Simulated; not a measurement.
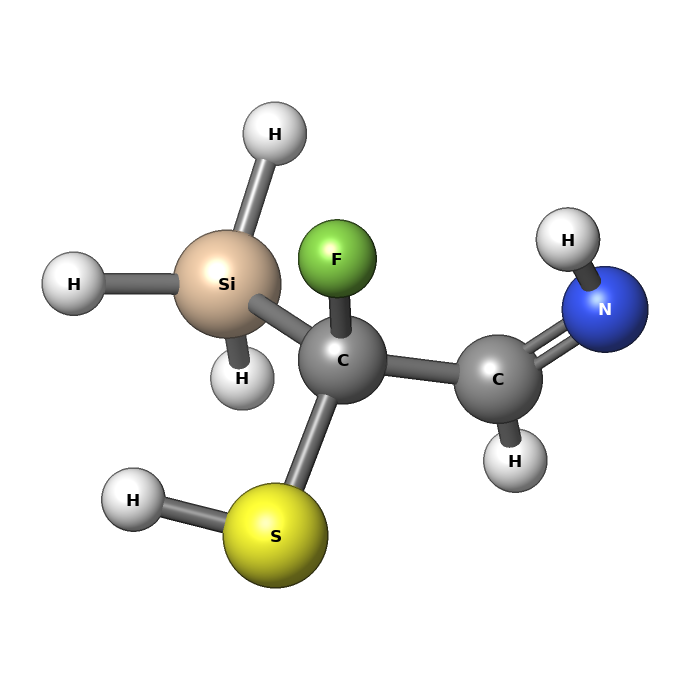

A ball-and-stick model of a molecule. Multiple sticks mark multiple bonds (one Kekulé form).

Computed geometry: PBE-D4/def2-SVP optimisation. No frequency run is at hand to confirm it as a minimum.

What does the picture show?

It has 12 atoms: 2 carbon, 6 hydrogen, 1 fluorine, 1 nitrogen, 1 sulfur and 1 silicon (C₂H₆FNSSi). Its SMILES string is `[H]/N=C\[C@@](F)([SiH3])S`. It has no ring. Among its groups: thiol, imine, C–F bond, Si–H bond. This geometry has C1 symmetry. Coordination: 1 N bent; 1 C trigonal planar; 1 C tetrahedral; 1 Si tetrahedral; 1 S bent.

Time and hardware: the run behind this (12 atoms in its input) took 34 s of wall time on 2 threads of AMD EPYC 7R13. The host was shared, and the program was a development build.
